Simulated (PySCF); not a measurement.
# Spin–spin coupling calculation of H5OF2 (charge +1)

The run: spin–spin coupling calculation of H5OF2, charge +1, SMILES [OH3+].F.F. Method and program: B3LYP/pcJ-1 indirect spin-spin coupling, non-relativistic, gas phase (PySCF 2.14.0).

The geometry comes from this level: PBE0-D3(BJ)/def2-TZVPD. Figures and captions count atoms from 1; the log counts them from 0 in places.

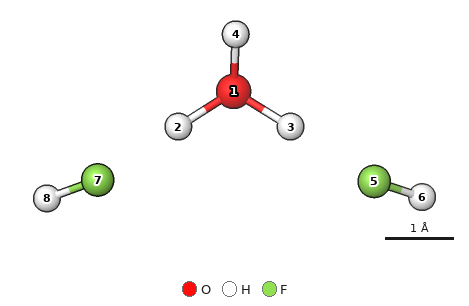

The input geometry (ball-and-stick view, seen at a tilt; atoms are numbered from 1 in the order of the input).

**The input**
```
{"job": {"kind": "j", "xc": "B3LYP", "basis": "pcJ-1"}, "charge": 1, "multiplicity": 1, "parts": [{"atoms": "0-3", "charge": 1, "multiplicity": 1}, {"atoms": "4-5", "charge": 0, "multiplicity": 1}, {"atoms": "6-7", "charge": 0, "multiplicity": 1}]}
O      0.066501    -0.099606     0.213728
H     -0.218631    -1.045289     0.014755
H      0.157058     0.459235    -0.618771
H      0.882266    -0.081739     0.740821
F      0.360635     1.222613    -1.922395
H     -0.009391     2.030467    -2.201534
F     -0.552180    -2.483882    -0.345849
H     -1.284531    -3.003506    -0.098326
```

The first line tells a small driver script what to run in PySCF; the rest is the geometry in Å.

Launch command:
```bash
OMP_NUM_THREADS=1 python <driver script> task.json out
```

**The program's output**
```
coarse grid: 6360 points
cycle   1  E = -277.5547977901  dE =  3.230e-01  |g| = 7.352e-01  |ddm| = 1.496e+00
cycle   2  E = -277.5136194774  dE =  4.118e-02  |g| = 9.446e-01  |ddm| = 6.757e-01
cycle   3  E = -277.6338029785  dE = -1.202e-01  |g| = 4.009e-02  |ddm| = 3.806e-01
cycle   4  E = -277.6339605573  dE = -1.576e-04  |g| = 1.747e-02  |ddm| = 2.016e-02
cycle   5  E = -277.6339978172  dE = -3.726e-05  |g| = 6.717e-03  |ddm| = 9.245e-03
cycle   6  E = -277.6340043456  dE = -6.528e-06  |g| = 1.326e-04  |ddm| = 2.527e-03
final grid: 61280 points
cycle   7  E = -277.6579697658  dE = -1.532e-04  |g| = 4.077e-03  |ddm| = 1.115e-02
cycle   8  E = -277.6579689754  dE =  7.904e-07  |g| = 4.705e-03  |ddm| = 3.604e-03
cycle   9  E = -277.6579719686  dE = -2.993e-06  |g| = 3.856e-04  |ddm| = 1.904e-03
cycle  10  E = -277.6579719863  dE = -1.765e-08  |g| = 6.750e-05  |ddm| = 1.748e-04
cycle  11  E = -277.6579719870  dE = -6.732e-10  |g| = 1.760e-05  |ddm| = 3.982e-05
converged SCF energy = -277.6579719870

Indirect spin-spin couplings (Hz)
  i      j    bonds     total        FC       PSO       DSO        SD
  0 O    1 H    1   -105.569  -101.254    -4.356    -0.333     0.375
  0 O    2 H    1   -105.819  -101.469    -4.391    -0.331     0.372
  0 O    3 H    1   -111.892  -103.845    -8.158    -0.164     0.275
  0 O    4 F   99    -56.305   -58.679     4.422    -0.017    -2.031
  0 O    5 H   99     -0.994    -1.031    -0.203     0.301    -0.061
  0 O    6 F   99    -56.982   -59.377     4.465    -0.017    -2.053
  0 O    7 H   99     -0.998    -1.036    -0.203     0.302    -0.061
  1 H    2 H    2     -3.737    -3.919     5.139    -5.199     0.242
  1 H    3 H    2     -4.912    -5.231     6.253    -6.284     0.350
  1 H    4 F   99     -2.620    -2.355     0.488    -0.606    -0.147
  1 H    5 H   99     -0.367    -0.130     2.140    -2.369    -0.008
  1 H    6 F   99    -70.744   -70.441    -5.218     4.474     0.442
  1 H    7 H   99     -0.785    -0.485     3.191    -3.451    -0.040
  2 H    3 H    2     -4.872    -5.192     6.285    -6.313     0.348
  2 H    4 F   99    -70.208   -69.929    -5.215     4.465     0.471
  2 H    5 H   99     -0.784    -0.487     3.168    -3.426    -0.039
  2 H    6 F   99     -2.457    -2.225     0.518    -0.632    -0.118
  2 H    7 H   99     -0.363    -0.125     2.106    -2.334    -0.010
  3 H    4 F   99     -2.883    -2.658     0.812    -1.031    -0.005
  3 H    5 H   99     -0.419    -0.123     2.259    -2.545    -0.010
  3 H    6 F   99     -3.199    -2.932     0.790    -1.012    -0.044
  3 H    7 H   99     -0.432    -0.136     2.311    -2.599    -0.008
  4 F    5 H    1    505.759   347.294   166.229     0.578    -8.342
  4 F    6 F   99     -0.247     0.284    -0.354    -0.046    -0.131
  4 F    7 H   99     -0.248    -0.020     0.837    -1.047    -0.018
  5 H    6 F   99     -0.238    -0.021     0.880    -1.083    -0.013
  5 H    7 H   99     -0.180    -0.003     1.281    -1.458    -0.001
  6 F    7 H    1    506.335   348.090   166.016     0.581    -8.352

== part 1 alone, relaxed ==
coarse grid: 2952 points
cycle   1  E = -76.6722702328  dE =  3.752e-01  |g| = 3.742e-01  |ddm| = 1.100e+00
cycle   2  E = -76.6661994263  dE =  6.071e-03  |g| = 4.291e-01  |ddm| = 3.004e-01
cycle   3  E = -76.6939576148  dE = -2.776e-02  |g| = 4.738e-02  |ddm| = 1.711e-01
cycle   4  E = -76.6943065694  dE = -3.490e-04  |g| = 4.163e-03  |ddm| = 1.940e-02
cycle   5  E = -76.6943086778  dE = -2.108e-06  |g| = 2.824e-04  |ddm| = 1.668e-03
final grid: 27328 points
cycle   6  E = -76.7077378988  dE = -4.682e-05  |g| = 2.946e-03  |ddm| = 6.034e-03
cycle   7  E = -76.7077369198  dE =  9.790e-07  |g| = 3.888e-03  |ddm| = 2.478e-03
cycle   8  E = -76.7077392087  dE = -2.289e-06  |g| = 9.417e-05  |ddm| = 1.400e-03
cycle   9  E = -76.7077392093  dE = -6.283e-10  |g| = 1.281e-05  |ddm| = 2.935e-05
converged SCF energy = -76.7077392093

Indirect spin-spin couplings (Hz)
  i      j    bonds     total        FC       PSO       DSO        SD
  0 O    1 H    1   -122.614  -116.522    -6.332    -0.035     0.275
  0 O    2 H    1   -122.614  -116.522    -6.332    -0.035     0.275
  0 O    3 H    1   -122.614  -116.522    -6.332    -0.035     0.275
  1 H    2 H    2     -4.290    -4.339     7.878    -8.154     0.325
  1 H    3 H    2     -4.289    -4.338     7.878    -8.154     0.325
  2 H    3 H    2     -4.290    -4.339     7.878    -8.154     0.325

== part 2 alone, relaxed ==
coarse grid: 1712 points
cycle   1  E = -100.3923542674  dE = -3.116e-02  |g| = 5.283e-01  |ddm| = 6.929e-01
cycle   2  E = -100.3648476050  dE =  2.751e-02  |g| = 7.300e-01  |ddm| = 5.187e-01
cycle   3  E = -100.4346328056  dE = -6.979e-02  |g| = 2.145e-02  |ddm| = 2.797e-01
cycle   4  E = -100.4346974084  dE = -6.460e-05  |g| = 4.186e-03  |ddm| = 1.051e-02
cycle   5  E = -100.4346994009  dE = -1.992e-06  |g| = 7.797e-05  |ddm| = 1.451e-03
final grid: 16976 points
cycle   6  E = -100.4417512437  dE = -4.302e-05  |g| = 2.352e-03  |ddm| = 5.420e-03
cycle   7  E = -100.4417508985  dE =  3.452e-07  |g| = 2.799e-03  |ddm| = 1.912e-03
cycle   8  E = -100.4417518781  dE = -9.796e-07  |g| = 1.743e-04  |ddm| = 1.075e-03
cycle   9  E = -100.4417518815  dE = -3.367e-09  |g| = 1.211e-05  |ddm| = 6.090e-05
cycle  10  E = -100.4417518815  dE = -2.153e-11  |g| = 1.808e-06  |ddm| = 6.717e-06
converged SCF energy = -100.4417518815

Indirect spin-spin couplings (Hz)
  i      j    bonds     total        FC       PSO       DSO        SD
  0 F    1 H    1    362.260   150.962   218.151     0.319    -7.171
```

**Key numbers**

- outcome: converged
- total energy: −277.657972 hartree
- HOMO: −17.36 eV
- LUMO: −5.34 eV
- hardware: 1 CPU thread, shared host
- wall time: 16 s
- peak memory: 0.52 GiB

Hardware: one thread of Arm Neoverse N1. The machine was shared with other jobs.
